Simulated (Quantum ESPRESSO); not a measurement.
# Carriers in Si (3C polytype, cell built by hand), part 5 of 6

Wanted: the gap, valleys, effective masses and constant-relaxation-time transport of Si (3C polytype, cell built by hand).

Quantum ESPRESSO 7.5; DFT PBEsol, scalar-relativistic, plane waves, GBRV ultrasoft pseudopotentials.

So far. Step 4 (Ground state): At this level the gap is 0.48 eV on the k-mesh of the self-consistent run, which can miss the band edges. Step 6 (Bands along a path): On this path the gap is indirect, 0.47 eV, with the valence top at Γ and the conduction bottom between Γ and X. The least direct gap is 2.52 eV. The relaxed cell has a = 5.432 Å (conventional setting).

### Step 9. Curvature at the band edges

Central differences along 13 directions give the curvature at each extremum. Two step lengths are used, which the caption names.

bands.in reads:

```
&control
  verbosity = 'high'
   calculation = 'bands'
   prefix = 'x'
   outdir = './tmp'
   pseudo_dir = './pseudo'
/
&system
  nbnd = 12
   ibrav = 0
   nat = 2
   ntyp = 1
   ecutwfc = 40.0
   ecutrho = 240.0
   occupations = 'fixed'
/
&electrons
  diago_full_acc = .true.
  diago_thr_init = 1.0d-9
   conv_thr = 1.0d-12
   mixing_beta = 0.7
   electron_maxstep = 100
/
ATOMIC_SPECIES
 Si     28.0850  Si.upf
CELL_PARAMETERS angstrom
     0.000000000    2.716060256    2.716060256
     2.716060256    0.000000000    2.716060256
     2.716060256    2.716060256    0.000000000
ATOMIC_POSITIONS crystal
 Si     0.750000000   0.750000000   0.750000000
 Si     0.500000000   0.500000000   0.500000000
K_POINTS crystal
 159
   0.000000000  0.422441545  0.422441545 1
   0.000000000  0.439732522  0.439732522 1
   0.017290977  0.422441545  0.439732522 1
   0.017290977  0.439732522  0.422441545 1
   0.012226567  0.434668112  0.446894679 1
  -0.012226567  0.434668112  0.422441545 1
   0.012226567  0.446894679  0.434668112 1
  -0.012226567  0.422441545  0.434668112 1
      [... 151 more points cut here ...]
```

Started as:

```bash
$ OMP_NUM_THREADS=1 mpirun -n 4 pw.x -nk 4 -in bands.in > bands.out
```

What it wrote:

```text
[banner, memory and clock lines left out]
Program PWSCF v.7.5

     Atomic positions and unit cell read from directory:
     ./tmp/x.save/

     Message from routine setup:
     using ibrav=0 with symmetry is DISCOURAGED, use correct ibrav instead

     G-vector sticks info

     bravais-lattice index     =            0
     lattice parameter (alat)  =       7.2586  a.u.
     unit-cell volume          =     270.4237 (a.u.)^3
     number of atoms/cell      =            2
     number of atomic types    =            1
     number of electrons       =         8.00
     number of Kohn-Sham states=           12
     kinetic-energy cutoff     =      40.0000  Ry
     charge density cutoff     =     240.0000  Ry
     Exchange-correlation= SLA  PW   PSX  PSC
                           (   1   4  10   8   0   0   0)

     celldm(1)=   7.258607  celldm(2)=   0.000000  celldm(3)=   0.000000
     celldm(4)=   0.000000  celldm(5)=   0.000000  celldm(6)=   0.000000

     crystal axes: (cart. coord. in units of alat)
               a(1) = (   0.000000   0.707107   0.707107 )
               a(2) = (   0.707107   0.000000   0.707107 )
               a(3) = (   0.707107   0.707107   0.000000 )

     reciprocal axes: (cart. coord. in units 2 pi/alat)
               b(1) = ( -0.707107  0.707107  0.707107 )
               b(2) = (  0.707107 -0.707107  0.707107 )
               b(3) = (  0.707107  0.707107 -0.707107 )

     PseudoPot. # 1 for Si read from file:
     ./pseudo/Si.upf
     Pseudo is Ultrasoft + core correction, Zval =  4.0
     Using radial grid of  899 points,  6 beta functions with:
                l(1) =   0
                l(2) =   0
                l(3) =   1
                l(4) =   1
                l(5) =   2
                l(6) =   2
     Q(r) pseudized with  8 coefficients,  rinner =    0.900   0.900   0.900
                                                       0.900   0.900

     atomic species   valence    mass     pseudopotential
     Si                4.00    28.08500     Si( 1.00)

     48 Sym. Ops., with inversion, found (24 have fractional translation)

   Cartesian axes

     site n.     atom                  positions (alat units)
         1        Si     tau(   1) = (   1.0606602   1.0606602   1.0606602  )
         2        Si     tau(   2) = (   0.7071068   0.7071068   0.7071068  )

   Crystallographic axes

     site n.     atom                  positions (cryst. coord.)
         1        Si     tau(   1) = (  0.7500000  0.7500000  0.7500000  )
         2        Si     tau(   2) = (  0.5000000  0.5000000  0.5000000  )

     number of k points=   159
                       cart. coord. in units 2pi/alat
        k(    1) = (   0.5974226  -0.0000000   0.0000000), wk =   0.0125786
        k(    2) = (   0.6218757  -0.0000000   0.0000000), wk =   0.0125786
        k(    3) = (   0.5974226   0.0244531  -0.0000000), wk =   0.0125786
        k(    4) = (   0.5974226  -0.0000000   0.0244531), wk =   0.0125786
        k(    5) = (   0.6147135   0.0172910  -0.0000000), wk =   0.0125786
        k(    6) = (   0.6147135  -0.0172910   0.0000000), wk =   0.0125786
        [...]

                       cryst. coord.
        k(    1) = (   0.0000000   0.4224415   0.4224415), wk =   0.0125786
        k(    2) = (   0.0000000   0.4397325   0.4397325), wk =   0.0125786
        k(    3) = (   0.0172910   0.4224415   0.4397325), wk =   0.0125786
        k(    4) = (   0.0172910   0.4397325   0.4224415), wk =   0.0125786
        k(    5) = (   0.0122266   0.4346681   0.4468947), wk =   0.0125786
        k(    6) = (  -0.0122266   0.4346681   0.4224415), wk =   0.0125786
        [...]

     Dense  grid:    16889 G-vectors     FFT dimensions: (  36,  36,  36)

     Smooth grid:     9305 G-vectors     FFT dimensions: (  32,  32,  32)

     Dynamical RAM for                 wfc:       0.21 MB

     Dynamical RAM for     wfc (w. buffer):       0.21 MB

     Dynamical RAM for           str. fact:       0.26 MB

     Dynamical RAM for           local pot:       0.00 MB

     Dynamical RAM for          nlocal pot:       0.63 MB

     Dynamical RAM for                qrad:       1.24 MB

     Dynamical RAM for          rho,v,vnew:       1.84 MB

     Dynamical RAM for           G-vectors:       1.04 MB

     Dynamical RAM for          h,s,v(r/c):       0.03 MB

     Dynamical RAM for          <psi|beta>:       0.01 MB

     Dynamical RAM for                 psi:       0.42 MB

     Dynamical RAM for                hpsi:       0.42 MB

     Dynamical RAM for                spsi:       0.42 MB

     Dynamical RAM for      wfcinit/wfcrot:       0.43 MB

     Dynamical RAM for           addusdens:      12.30 MB

     The potential is recalculated from file :
     ./tmp/x.save/charge-density

     Starting wfcs are    8 randomized atomic wfcs +    4 random wfcs

     Band Structure Calculation
     Davidson diagonalization with overlap

     Computing kpt #:     1  of    40 on this pool

     Computing kpt #:     2  of    40 on this pool

     Computing kpt #:     3  of    40 on this pool

     Computing kpt #:     4  of    40 on this pool

     Computing kpt #:     5  of    40 on this pool

     Computing kpt #:     6  of    40 on this pool

     Computing kpt #:     7  of    40 on this pool

     Computing kpt #:     8  of    40 on this pool

     Computing kpt #:     9  of    40 on this pool

     Computing kpt #:    10  of    40 on this pool

     Computing kpt #:    11  of    40 on this pool

     Computing kpt #:    12  of    40 on this pool

     Computing kpt #:    13  of    40 on this pool

     Computing kpt #:    14  of    40 on this pool

     Computing kpt #:    15  of    40 on this pool

     Computing kpt #:    16  of    40 on this pool

[...]
Computing kpt #:    33  of    40 on this pool

     Computing kpt #:    34  of    40 on this pool

     Computing kpt #:    35  of    40 on this pool

     Computing kpt #:    36  of    40 on this pool

     Computing kpt #:    37  of    40 on this pool

     Computing kpt #:    38  of    40 on this pool

     Computing kpt #:    39  of    40 on this pool

     Computing kpt #:    40  of    40 on this pool

     ethr =  1.00E-09,  avg # of iterations = 42.4

     End of band structure calculation

          k = 0.5974-0.0000 0.0000 (  1154 PWs)   bands (ev):

    -2.8230  -0.4276   3.3628   3.3628   6.6049   7.1604  15.0259  15.0259
    17.2697  17.7304  18.2569  18.2569

          k = 0.6219-0.0000 0.0000 (  1154 PWs)   bands (ev):

    -2.5824  -0.7175   3.3251   3.3251   6.6115   7.0406  15.3481  15.3481
    17.5540  17.9297  17.9297  18.0573

          k = 0.5974 0.0245-0.0000 (  1154 PWs)   bands (ev):

    -2.8196  -0.4287   3.3423   3.3519   6.6370   7.1871  14.9335  15.0258
    17.3105  17.7628  18.1210  18.2785

          k = 0.5974-0.0000 0.0245 (  1154 PWs)   bands (ev):

    -2.8196  -0.4287   3.3423   3.3519   6.6370   7.1871  14.9335  15.0258
    17.3105  17.7628  18.1210  18.2785

     [... levels at further points cut ...]
          k = 0.0106-0.0106-0.0106 (  1157 PWs)   bands (ev):

    -5.8400   6.1033   6.1342   6.1342   8.6676   8.6676   8.6700   9.4593
    13.8291  13.8291  13.8628  17.2279

     XML data file, pseudopotentials, collected wavefunctions
```

Run time: 8.2 s. Hardware: 4 MPI ranks of Intel Xeon at 2.70GHz, shared host; peak memory 0.08 GiB; 31 s of CPU time.

Numbers from this step:

| Item | Value |
| --- | --- |
| gap | 0.4655 eV |
| least direct gap at the extrema | 2.521 eV |

Principal masses from central differences at 0.008 and 0.03 1/Å; none where several bands meet, where no mass tensor could be fitted or where the gap at the point is too small for a parabola; 0.04 and 0.08 1/Å away from Γ, extrapolated to zero step, since the plane-wave count jumps with k. Band extrema:

```
      band     point  k1      k2      k3  valleys in the zone  degeneracy  E - E_VBM (eV)  direct gap there (eV)  m1 (m_e)  m2 (m_e)  m3 (m_e)  DOS mass of one valley (m_e)  conductivity mass (m_e)  non-parabolicity (1/eV)
conduction  Γ-X 0.84   0  0.4224  0.4224                    6           1          0.4655                  3.242     0.189     0.189     0.941                         0.323                    0.258                        -
conduction         L   0       0     0.5                    4           1           1.462                  2.666     0.125     0.125      1.82                         0.306                    0.182                        -
   valence         Γ   0       0       0                    1           3               0                  2.521         -         -         -                             -                        -                        -
```

Cartesian directions of the cell. Directional masses, by row:

```
      band     point  branch from the edge  offset from the edge (eV)  m along 100 (m_e)  m along 010 (m_e)  m along 001 (m_e)  m along 110 (m_e)  m along 101 (m_e)  m along 011 (m_e)  m along 111 (m_e)
conduction  Γ-X 0.84                     1                          0              0.947              0.189              0.189              0.315              0.315              0.189              0.257
conduction         L                     1                          0              0.182              0.182              0.182              0.331              0.126              0.126               0.14
   valence         Γ                     1                          0               0.26               0.26               0.26                2.7                2.7                2.7              0.656
   valence         Γ                     2                          0               0.26               0.26               0.26               0.26               0.26               0.26              0.656
   valence         Γ                     3                          0              0.166              0.166              0.166              0.105              0.105              0.105             0.0936
```

Band alignment, in eV, zero at the valence-band maximum:

```
                     energy (eV)
conduction Γ-X 0.84         0.47
       conduction L         1.46
          valence Γ         0.00
          valence Γ         0.00
          valence Γ         0.00
```

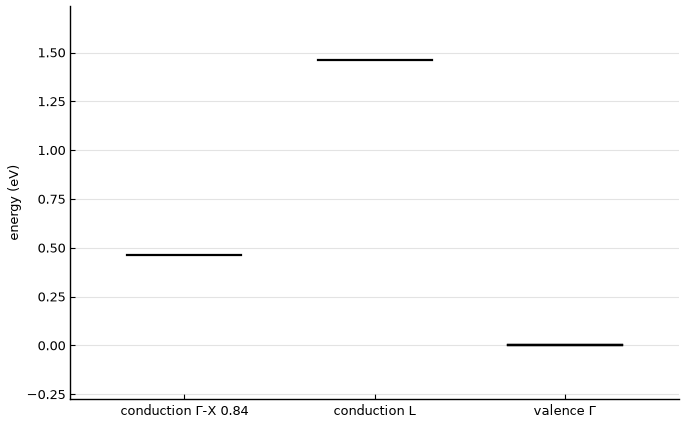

Band alignment.

The refined gap is 0.466 eV, 11 meV under the value on the ground-state mesh, which misses an extremum. The valence top is threefold here, which spin–orbit coupling would split.

(Continued in part 6 of 6.)

[Launcher and loader lines and one remark on files are left out of these logs.]

[Logs are printed without paths, hosts, clocks, repeated set-up lines and the standing remarks that a program may print on its own settings, such as how far it seeks lower states.]

[Hosts, paths, dates, database ids (printed as entryN), source tags and the programs' standing remarks are cut or masked in the printed files.]
